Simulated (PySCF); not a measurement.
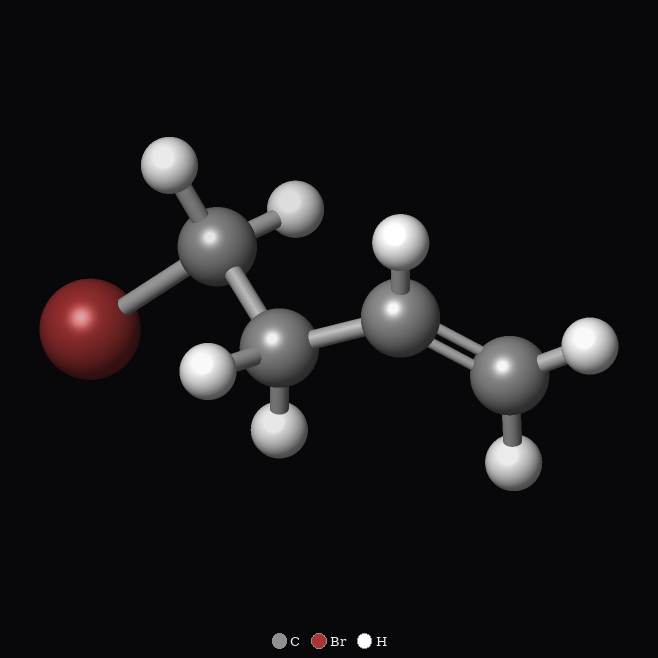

Geometry: a frame of a GFN2-xTB molecular-dynamics simulation, not a minimum. Method: PBE0/pcSseg-1, gas phase (PySCF 2.14.0).

Question: Give the HOMO energy (Kohn–Sham orbital) at this level.

Answer: −7.66 eV.

Question: Estimate the LUMO energy (Kohn–Sham orbital).

Answer: −0.35 eV.

Question: Give the dipole moment at this level.

Answer: 1.81 D.

The PBE0/pcSseg-1 NMR shielding run behind this (12 atoms in its input) needed 35 s on one thread (processor not recorded).
